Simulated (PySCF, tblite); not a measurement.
**C2H5BCl5Ga: geometry, infrared bands and NMR shifts**

Aim: predict the infrared bands and NMR shifts of C2H5BCl5Ga (`[CH3][Ga@H-]1[Cl+][B@@H-](C(Cl)(Cl)Cl)[Cl+]1`).

The runs use tblite 0.8.0 and PySCF 2.14.0, with density-fitted response routines of our own; the level of theory stands in each step. All values are computed, except where a source is named. Atoms count from 0, in the outputs and in this text.

## (1) The starting structure

14 atoms, charge 0, multiplicity 1; geometry from: force field or distance geometry start.

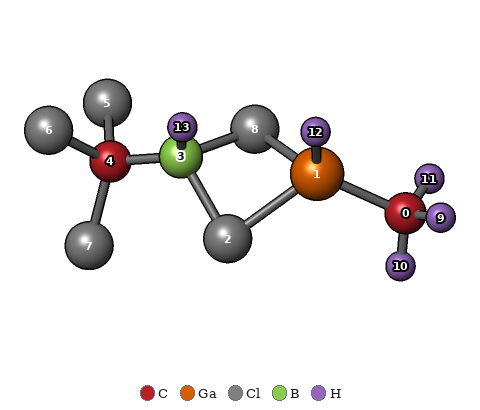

As it starts; carbon red, gallium orange, chlorine grey, boron green, hydrogen purple, atoms numbered.

## (2) Geometry optimisation with GFN2-xTB

Job settings and geometry (Å):

```
{"job": {"kind": "relax", "xc": "GFN2-xTB", "basis": "xTB"}, "charge": 0, "multiplicity": 1}
C      3.095400    -0.340700     0.658000
Ga     1.374900     0.313000    -0.095600
Cl    -0.196900     0.743300     1.394200
B     -1.385900     0.251100     0.030700
C     -2.848400    -0.116500     0.507600
Cl    -3.324500    -1.730200    -0.098800
Cl    -3.929200     1.039000    -0.344700
Cl    -3.072000     0.049700     2.261100
Cl    -0.234800    -1.188800    -0.259600
H      3.930700     0.334600     0.382800
H      3.098300    -0.363500     1.776300
H      3.320400    -1.324200     0.217600
H      1.444500     1.311900    -1.317700
H     -1.273200     1.020800    -0.854200
```

Started as:

```console
> OMP_NUM_THREADS=1 python probes_run.py task.json out
```

The driver reads the jobs from task.json and runs them one after another.

What it wrote:

```text
step      E/eV     max force
  0    -873.32679    2.753
  1    -873.59725    1.885
  2    -873.87300    0.637
  3    -873.91367    0.452
  4    -873.94053    0.425
  5    -873.96075    0.406
  6    -873.97736    0.301
  7    -873.98961    0.274
  8    -874.00033    0.314
  9    -874.01084    0.312
 10    -874.02085    0.275
 11    -874.02792    0.245
 12    -874.03319    0.205
 13    -874.03886    0.221
 14    -874.04534    0.202
 15    -874.05173    0.159
 16    -874.05709    0.152
 17    -874.06144    0.163
 18    -874.06566    0.154
 19    -874.07023    0.176
 20    -874.07491    0.218
 21    -874.07968    0.171
 22    -874.08481    0.175
 23    -874.09055    0.181
 24    -874.09754    0.261
 25    -874.10698    0.351
 26    -874.11902    0.332
 27    -874.13023    0.289
 28    -874.13915    0.257
 29    -874.14762    0.259
 30    -874.15584    0.269
 31    -874.16579    0.319
 32    -874.17768    0.378
 33    -874.18829    0.350
 34    -874.19824    0.253
 35    -874.20588    0.223
 36    -874.22038    0.355
 37    -874.22896    0.378
 38    -874.23954    0.258
 39    -874.24566    0.185
 40    -874.25128    0.196
 41    -874.25761    0.283
 42    -874.26738    0.353
 43    -874.28066    0.305
 44    -874.29441    0.264
 45    -874.30413    0.301
 46    -874.32217    0.354
 47    -874.33359    0.404
 48    -874.35464    0.476
 49    -874.37154    0.361
 50    -874.40469    0.431
 51    -874.41670    0.282
 52    -874.44003    0.363
 53    -874.47037    0.557
 54    -874.48587    0.483
 55    -874.50311    0.337
 56    -874.51456    0.234
 57    -874.51961    0.177
 58    -874.52567    0.192
 59    -874.53107    0.196
 60    -874.53796    0.206
 61    -874.54524    0.262
 62    -874.55399    0.294
 63    -874.56676    0.328
 64    -874.57985    0.264
 65    -874.58977    0.258
 66    -874.59681    0.199
 67    -874.60519    0.193
 68    -874.61213    0.239
 69    -874.62173    0.239
 70    -874.63125    0.231
 71    -874.64061    0.226
 72    -874.64939    0.202
 73    -874.65690    0.204
 74    -874.66307    0.176
 75    -874.66793    0.154
 76    -874.67262    0.142
 77    -874.67655    0.165
 78    -874.67996    0.155
 79    -874.68293    0.114
 80    -874.68561    0.119
 81    -874.68808    0.145
 82    -874.69008    0.127
 83    -874.69156    0.087
 84    -874.69258    0.075
 85    -874.69332    0.067
 86    -874.69369    0.050
 87    -874.69391    0.038
 88    -874.69409    0.034
 89    -874.69431    0.033
 90    -874.69455    0.042
 91    -874.69481    0.040
 92    -874.69507    0.038
 93    -874.69531    0.040
 94    -874.69553    0.042
 95    -874.69573    0.042
 96    -874.69600    0.045
 97    -874.69638    0.047
 98    -874.69686    0.051
 99    -874.69734    0.059
100    -874.69780    0.068
101    -874.69831    0.067
102    -874.69898    0.074
103    -874.69974    0.082
104    -874.70046    0.066
105    -874.70099    0.046
106    -874.70134    0.048
107    -874.70159    0.055
108    -874.70189    0.039
109    -874.70230    0.044
110    -874.70268    0.053
111    -874.70305    0.046
112    -874.70339    0.044
113    -874.70370    0.046
114    -874.70404    0.044
115    -874.70439    0.050
116    -874.70475    0.060
117    -874.70505    0.045
118    -874.70526    0.027
119    -874.70536    0.029
120    -874.70549    0.026
121    -874.70561    0.029
122    -874.70577    0.024
123    -874.70596    0.033
124    -874.70616    0.034
125    -874.70634    0.030
126    -874.70650    0.036
127    -874.70667    0.036
128    -874.70680    0.033
129    -874.70688    0.025
130    -874.70692    0.010
131    -874.70693    0.010
```

The steps of the relaxation: (not every step is listed)

| step | energy from step 0 (eV) | largest force (eV/Å) |
| --- | --- | --- |
| 0 | 0.0000 | 2.7532 |
| 1 | -0.2705 | 1.8846 |
| 2 | -0.5462 | 0.6366 |
| 3 | -0.5869 | 0.4519 |
| 4 | -0.6137 | 0.4248 |
| 5 | -0.6340 | 0.4056 |
| 6 | -0.6506 | 0.3006 |
| 7 | -0.6628 | 0.2737 |
| 8 | -0.6735 | 0.3135 |
| 19 | -0.7434 | 0.1758 |
| 30 | -0.8291 | 0.2689 |
| 41 | -0.9308 | 0.2831 |
| 52 | -1.1132 | 0.3631 |
| 63 | -1.2400 | 0.3285 |
| 74 | -1.3363 | 0.1763 |
| 85 | -1.3665 | 0.0668 |
| 96 | -1.3692 | 0.0448 |
| 107 | -1.3748 | 0.0547 |
| 118 | -1.3785 | 0.0270 |
| 126 | -1.3797 | 0.0361 |
| 127 | -1.3799 | 0.0361 |
| 128 | -1.3800 | 0.0332 |
| 129 | -1.3801 | 0.0254 |
| 130 | -1.3801 | 0.0103 |
| 131 | -1.3801 | 0.0103 |

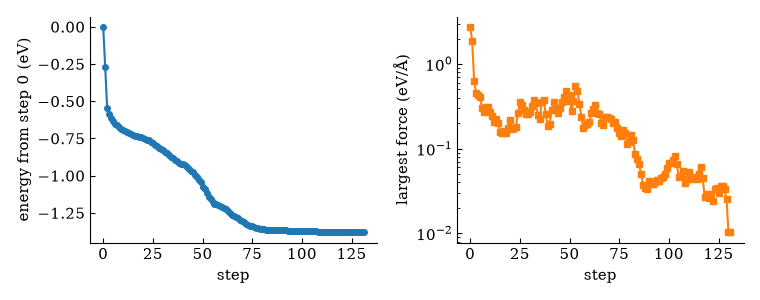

Energy and force, step by step.

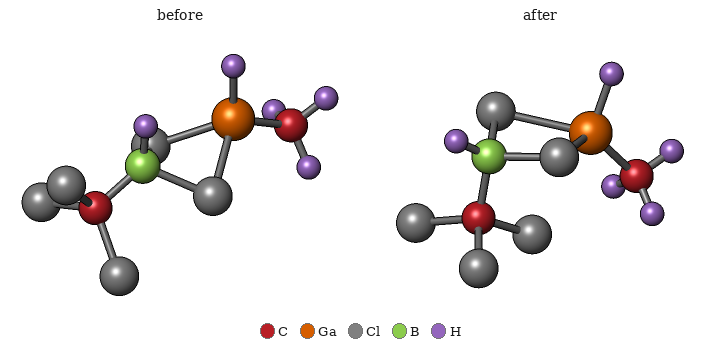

The geometry before (left) and after (right).

Distances of close pairs at the start and the end, largest changes first:

| bond | before (Å) | after (Å) | change (Å) |
| --- | --- | --- | --- |
| Ga1–Cl8 | 2.208 | 2.378 | +0.170 |
| Ga1–Cl2 | 2.208 | 2.376 | +0.168 |
| B3–C4 | 1.582 | 1.639 | +0.058 |
| C0–Ga1 | 1.989 | 2.033 | +0.044 |
| C0–H10 | 1.119 | 1.092 | -0.026 |
| Cl2–B3 | 1.875 | 1.851 | -0.024 |
| C4–Cl6 | 1.797 | 1.776 | -0.021 |
| C0–H9 | 1.109 | 1.093 | -0.016 |

The end geometry stands in the next job.

## (3) Infrared spectrum with GFN2-xTB

Job settings and geometry (Å):

```
{"job": {"kind": "ir", "xc": "GFN2-xTB", "basis": "xTB"}, "charge": 0, "multiplicity": 1}
C      2.428798    -0.444128     1.246993
Ga     1.303479     0.409249    -0.215388
Cl    -0.525374     1.918194    -0.060161
B     -1.585367     0.556901    -0.730786
C     -2.086416    -0.302622     0.572185
Cl    -2.972259    -1.771439     0.112679
Cl    -3.119664     0.654603     1.654118
Cl    -0.653894    -0.810250     1.506092
Cl    -0.374719    -0.529217    -1.614530
H      3.483989    -0.251712     1.038787
H      2.195236    -0.030168     2.230461
H      2.281173    -1.525545     1.293545
H      2.074913     1.181071    -1.353180
H     -2.450571     0.944590    -1.422955
```

What it wrote:

```text
mode    cm-1     km/mol
  1      26.3      0.40
  2      62.0      0.07
  3      72.0      8.10
  4     113.6      0.92
  5     141.7      2.79
  6     143.4      1.02
  7     151.6      5.98
  8     186.0      0.54
  9     193.0     23.83
 10     215.3      0.02
 11     221.1     19.61
 12     260.0     12.94
 13     275.4      3.25
 14     303.9     18.30
 15     359.7      7.49
 16     464.4     41.69
 17     500.2     39.22
 18     526.9      2.41
 19     558.9     12.44
 20     589.6     78.39
 21     615.9      6.18
 22     650.2    108.06
 23     682.4      1.50
 24     684.2      3.61
 25     742.9    240.44
 26     898.4     13.69
 27     962.7     71.86
 28     994.6     62.50
 29    1272.9      5.98
 30    1435.2      0.20
 31    1440.4      1.61
 32    1603.0    290.57
 33    2621.9     24.42
 34    2953.3      3.18
 35    2956.0     10.23
 36    2957.4     40.74
```

Which atoms move in the most intense modes:

| cm⁻¹ | km/mol | atoms |
| --- | --- | --- |
| 464 | 41.7 | H12 82 % |
| 590 | 78.4 | H12 53 %, H9 18 % |
| 650 | 108.1 | H10 35 %, H11 34 %, C0 15 % |
| 743 | 240.4 | H12 40 %, H9 27 %, C0 13 % |
| 963 | 71.9 | H13 89 % |
| 995 | 62.5 | H13 76 %, B3 20 % |
| 1603 | 290.6 | H12 98 % |
| 2957 | 40.7 | H9 66 %, H10 17 % |

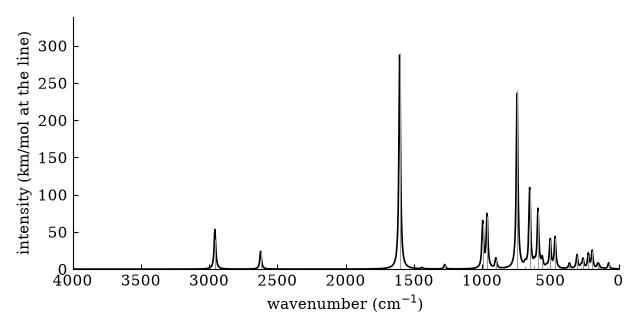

The infrared spectrum from these modes, unscaled. Lines are broadened to a width of 14 cm⁻¹ (Lorentzian).

## (4) Nuclear shieldings: PBE0/pcSseg-1

The job, as its differences from that of step 3:

```diff
@@ -1,2 +1,2 @@
-{"job": {"kind": "ir", "xc": "GFN2-xTB", "basis": "xTB"}, "charge": 0, "multiplicity": 1}
+{"job": {"kind": "nmr", "xc": "PBE0", "basis": "pcSseg-1"}, "charge": 0, "multiplicity": 1}
 C      2.428798    -0.444128     1.246993
```

Level: GIAO PBE0/pcSseg-1 NMR shielding, non-relativistic, gas phase.

What it wrote:

```text
coarse grid: 66896 points
cycle   1  E = -4328.3799742177  dE =  6.039e-01  |g| = 1.125e+00  |ddm| = 3.835e+00
cycle   2  E = -4328.1473620209  dE =  2.326e-01  |g| = 1.568e+00  |ddm| = 1.945e+00
cycle   3  E = -4328.5283614511  dE = -3.810e-01  |g| = 2.196e-01  |ddm| = 1.440e+00
cycle   4  E = -4328.5381839320  dE = -9.822e-03  |g| = 9.758e-02  |ddm| = 3.033e-01
cycle   5  E = -4328.5399912859  dE = -1.807e-03  |g| = 9.313e-03  |ddm| = 8.804e-02
cycle   6  E = -4328.5400112700  dE = -1.998e-05  |g| = 3.653e-03  |ddm| = 1.540e-02
cycle   7  E = -4328.5400141817  dE = -2.912e-06  |g| = 8.608e-04  |ddm| = 4.264e-03
final grid: 132504 points
cycle   8  E = -4328.5400877853  dE =  2.007e-08  |g| = 9.737e-04  |ddm| = 2.075e-03
cycle   9  E = -4328.5400876085  dE =  1.768e-07  |g| = 1.265e-03  |ddm| = 2.053e-03
cycle  10  E = -4328.5400880250  dE = -4.165e-07  |g| = 1.314e-04  |ddm| = 1.185e-03
cycle  11  E = -4328.5400880279  dE = -2.925e-09  |g| = 3.154e-05  |ddm| = 1.330e-04
cycle  12  E = -4328.5400880282  dE = -2.437e-10  |g| = 5.424e-06  |ddm| = 3.770e-05
converged SCF energy = -4328.5400880282

GIAO shielding tensors (ppm)
atom      isotropic    diamagn.    paramagn.     s11        s22        s33       span
  0 C      173.715     252.950     -79.235    153.872    171.331    195.944     42.072
  1 Ga    1414.546    2632.366   -1217.820   1132.711   1315.616   1795.312    662.601
  2 Cl     844.675    1147.087    -302.412    726.218    878.463    929.345    203.128
  3 B      102.326     187.606     -85.280    100.510    103.112    103.357      2.846
  4 C       60.660     245.656    -184.996     51.833     54.362     75.784     23.950
  5 Cl     536.097    1144.961    -608.864    199.619    467.722    940.951    741.332
  6 Cl     535.916    1144.908    -608.992    199.624    467.088    941.037    741.412
  7 Cl     535.928    1145.995    -610.067    220.751    498.539    888.494    667.744
  8 Cl     844.439    1146.951    -302.512    726.254    878.415    928.648    202.393
  9 H       31.084      27.509       3.575     25.759     27.277     40.216     14.456
 10 H       30.754      29.527       1.227     25.612     30.046     36.604     10.993
 11 H       30.761      29.828       0.932     25.583     30.099     36.599     11.016
 12 H       25.605      26.339      -0.734     18.292     21.174     37.349     19.056
 13 H       27.871      27.884      -0.013     25.609     26.168     31.834      6.225
```

Wall time 2.3 min (1 thread of Arm Neoverse N1, shared host); peak memory 1.1 GiB.

Shifts follow as δ = σ(reference) − σ, with reference shieldings (ppm) from runs at the same level and on the same kind of geometry: 1H TMS 31.72, 13C TMS 186.9, 11B BF3·OEt2 100.1, 35Cl HCl 950. The references are single molecules in the gas phase. Atoms listed in one row are averaged.

| atoms | environment | σ (ppm) | δ (ppm) |
| --- | --- | --- | --- |
| C4 | fully substituted sp3 carbon bonded to B and 3 Cl | 60.7 | 126.3 |
| C0 | methyl carbon bonded to Ga | 173.7 | 13.2 |
| H12 | hydrogen on a Ga bonded to C, 2 Cl, in a 4-membered ring | 25.61 | 6.11 |
| H13 | hydrogen on a boron bonded to C, 2 Cl, in a 4-membered ring | 27.87 | 3.85 |
| H9, H10, H11 | hydrogen on a methyl carbon bonded to Ga | 30.87 | 0.85 |
| Ga1 | Ga bonded to C, 2 Cl, H, in a 4-membered ring | 1415 | – |
| Cl5, Cl6, Cl7 | chlorine bonded to C | 536 | 414 |
| Cl2, Cl8 | chlorine bonded to B, Ga, in a 4-membered ring | 845 | 105 |
| B3 | boron bonded to C, 2 Cl, H, in a 4-membered ring | 102.3 | -2.3 |

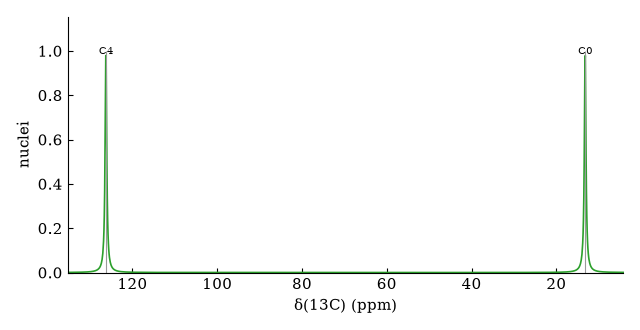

13C lines at the computed shifts, without couplings. Lines are broadened to a width of 0.45 ppm (Lorentzian).

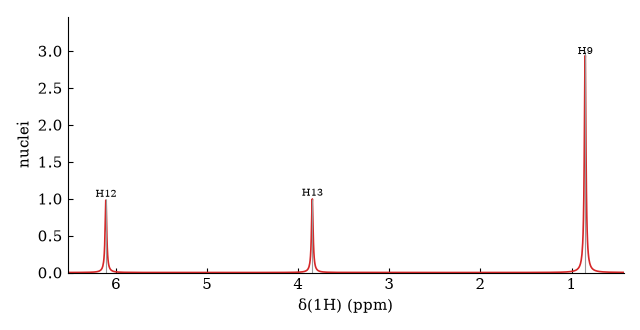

1H lines at the computed shifts, without couplings. Lines are broadened to a width of 0.02 ppm (Lorentzian).

The run also stored atomic charges by several schemes (e):

| atoms | Mulliken | IAO | Hirshfeld | ESP fit |
| --- | --- | --- | --- | --- |
| C0 | -0.67 | -0.70 | -0.24 | -0.53 |
| Ga1 | 0.63 | 0.58 | 0.38 | 0.75 |
| Cl2, Cl8 | -0.17 | 0.00 | 0.01 | -0.05 |
| B3 | 0.20 | -0.12 | 0.00 | -0.06 |
| C4 | -0.45 | -0.09 | 0.02 | -0.46 |
| Cl5, Cl6, Cl7 | 0.03 | -0.01 | -0.03 | 0.06 |

ESP fit charges:

C0 -0.53; Ga1 0.75; Cl2 -0.05; B3 -0.06; C4 -0.46; Cl5 0.09; Cl6 0.09; Cl7 0.02; Cl8 -0.05; H9 0.11; H10 0.13; H11 0.13; H12 -0.27; H13 0.10

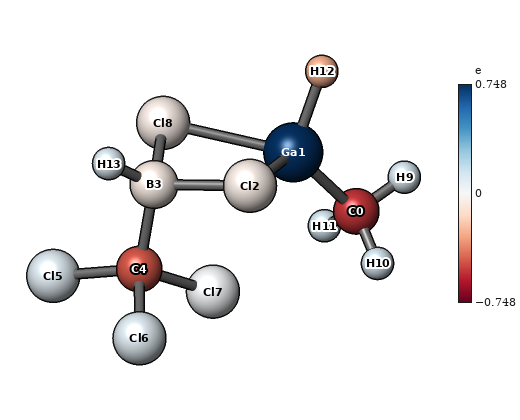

ESP fit charges, as colours on the atoms.

Mayer bond orders: C0–Ga1 0.94, Ga1–Cl2 0.43, Cl2–B3 0.76, B3–C4 0.71, C4–Cl5 1.06, C4–Cl6 1.06, C4–Cl7 0.94, B3–Cl8 0.76, Cl8–Ga1 0.43.

Orbitals, density, ELF and potential are computed afterwards from the orbital file.

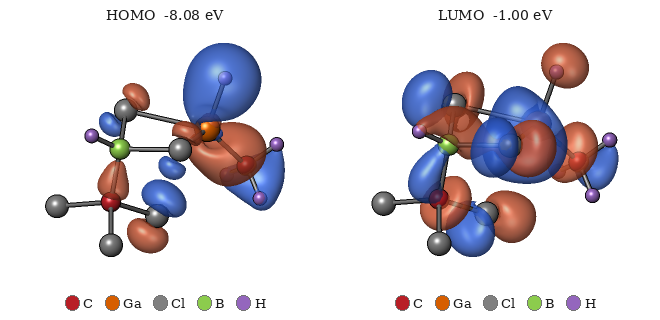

PBE0/pcSseg-1 orbitals near the gap, drawn at the value that encloses 70 % of each; the two colours are the two signs.

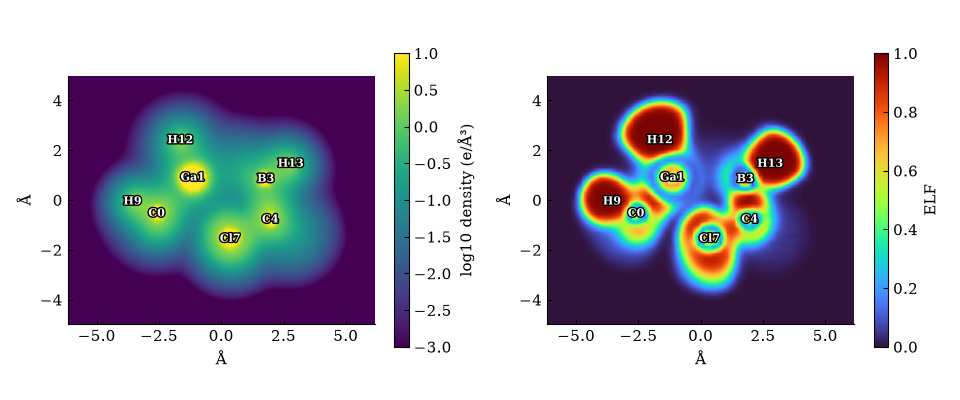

Density (left) and ELF (right) in a plane through or near 8 of the atoms.

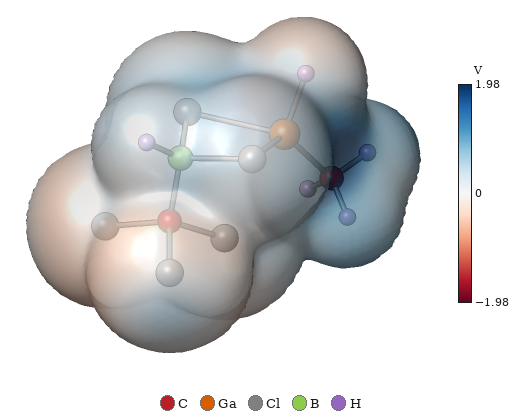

Electrostatic potential on the surface of density 0.002 e/bohr³; red is low, blue high. It runs from -0.49 V near Cl6 to 1.98 V near Ga1.

## (5) Outcome

| quantity | value |
| --- | --- |
| strongest single infrared mode (GFN2-xTB) | 1603 cm⁻¹, 291 km/mol |
| zero-point energy (GFN2-xTB) | 41.2 kcal/mol |
| 13C shifts against TMS (PBE0/pcSseg-1) | 126.3, 13.2 ppm |
| 1H shifts against TMS (PBE0/pcSseg-1, means over atoms taken as alike) | 6.11, 3.85, 0.85 ppm |
| 35Cl shifts against HCl (PBE0/pcSseg-1, means over atoms taken as alike) | 414, 105 ppm |
| 11B shifts against BF3·OEt2 (PBE0/pcSseg-1) | -2.3 ppm |
| shieldings of Ga (PBE0/pcSseg-1) | Ga1 1414.5 ppm |
| surface potential, least and greatest | -0.49 V and 1.98 V |

In words: Over 131 steps the energy fell by 1.380 eV; of the close pairs, Ga1–Cl8 changed most, 2.208 to 2.378 Å. All 36 modes are real, so the xTB geometry is a minimum. The strongest single mode, at 1603 cm⁻¹, moves mainly H12. GFN2-xTB is a fitted tight-binding method: band positions and strengths are rough. Its intensities can rank the bands wrongly. C4 stands next to heavy halogen, whose spin-orbit shielding this run leaves out, so the computed shift lies too far downfield, most of all for carbon beside Br or I. At PBE0/pcSseg-1: Shielding is most anisotropic at Cl5, Cl6, Cl7 (span 717 ppm, paramagnetic term -609 ppm). At PBE0/pcSseg-1, counted by nearest atom on the grid, the HOMO lies on H12 35 %; C0 22 %, the LUMO on Ga1 31 %; Cl2, Cl7, Cl8 about 12 % each. Spin-orbit coupling is left out, which matters for shieldings and couplings at and beside the heavy atoms.
